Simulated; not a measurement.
## 1T-PtSe2 bilayer, AA: dipole of the cell against applied field, fitted and tested on a withheld row

System: 1T-PtSe2 bilayer, AA, 4 Se and 2 Pt in the cell. Cell as run: a = 3.735, b = 3.735, c = 25.581 Å, angles 90.0, 90.0, 120.0°, 6 atoms. From the study “1T-PtSe2 bilayer (AA) in a perpendicular field”.

Method: plane-wave DFT, PBE-D3(BJ), built-in PAW; response to a field along the normal, atoms held. The program's warnings: xc potential rough in thin density. Semilocal functionals give gaps that are too small, and excitons are not included. Spin-orbit coupling is left out, which matters for the bands of elements this heavy.

The table, with one value held back:

```
applied field (V/Å)  dipole of the cell (e·Å)
               -0.1                   -0.0647
                  0                    0.0000
                0.1                    0.0647
                0.2                         ?
                0.3                    0.1941
```

**Question.** Fit the rows given and predict the dipole of the cell at applied field = 0.2 V/Å.

**Law.** In a weak field the induced dipole is proportional to the field, so the points should lie on a straight line whose intercept is the permanent dipole. In symbols, p = c0 + c1 F, with dipole of the cell in e·Å.

**Fit.** Least squares on 4 rows: the means are 0.075 for F and 0.048525 for the value; the sums about the means are Sxx = 0.0875 and Sxy = 0.0566125. So c1 = Sxy/Sxx = 0.647 and c0 = 0.048525 − c1 × 0.075 = 0.

```
applied field (V/Å)  computed       fit  computed − fit
               -0.1   -0.0647  -0.06470         0.00000
                  0    0.0000   0.00000         0.00000
                0.1    0.0647   0.06470         0.00000
                0.3    0.1941   0.19410         0.00000
```

The slope, 0.647 e Å²/V, is the response of the cell; times 14.40 eV Å it is a polarisability volume α of 9.32 Å³. Over the cell's area of 12.08 Å², 4πα/A = 9.69 Å, which in a slab model is d (1 − 1/ε).

**Prediction.** At applied field = 0.2 V/Å the law predicts 0.12940 e·Å. The computed value is 0.1293 e·Å, 0.00010 below the prediction (0.1 % of it). The row lies between fitted rows, so this is an interpolation.

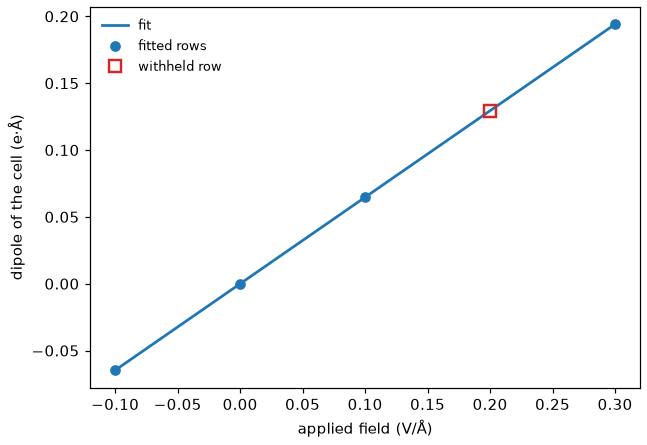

The rows, the fitted law and the withheld row.

Wall times in the study that this comes from, which may hold more runs than are used here (PBE-D3(BJ), PtSe2, 6 atoms, k-mesh 12×12×1, cutoff 420 eV), all on 4 threads of Intel Xeon at 2.70GHz, shared host:

| run | runs | wall time |
| --- | --- | --- |
| SCF, bands and DOS | 1 | 28 s |
| SCF and bands | 4 | 25 to 29 s each |

[Logs are printed without paths, hosts, clocks, repeated set-up lines and the standing remarks that a program may print on its own settings, such as how far it seeks lower states.]

[Hosts, paths, dates, database ids (printed as entryN), source tags and the programs' standing remarks are cut or masked in the printed files.]

[Maps of the electrostatic potential energy from the program leave out the sawtooth potential of an applied field or a dipole correction, so their vacuum need not be flat; planar profiles and work functions include it.]
